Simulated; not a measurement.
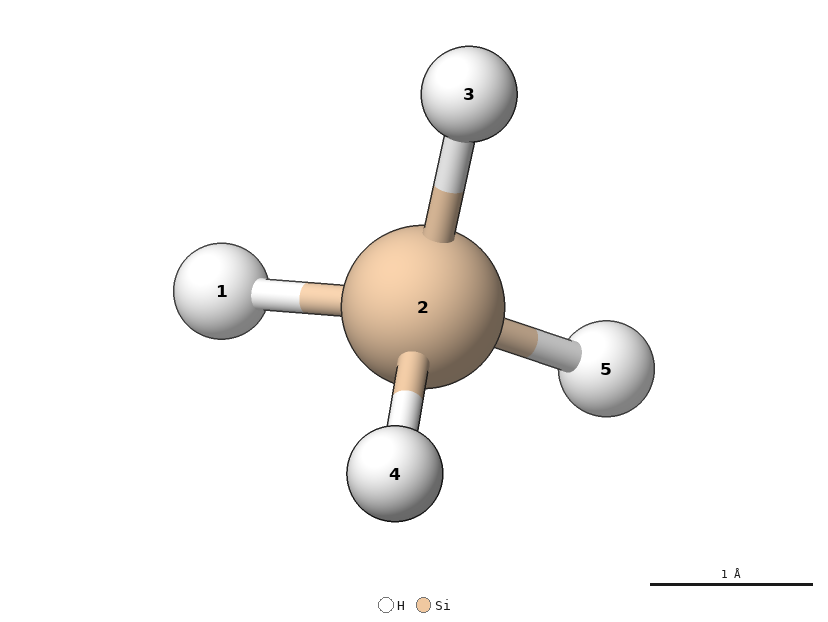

Numbered structure. Computed geometry: PBE0-D4/def2-TZVP optimisation.

Give the bond lengths.

| bond | length (Å) |
| --- | --- |
| H1–Si2 | 1.485 |
| Si2–H3 | 1.485 |
| Si2–H4 | 1.485 |
| Si2–H5 | 1.485 |

Run time: a run of the PBE0-D4/def2-TZVP relaxation behind this (5 atoms in its input) took 1 s (wall time) on 4 threads of Arm Neoverse V2. The host was shared with other jobs. The program was a development build.
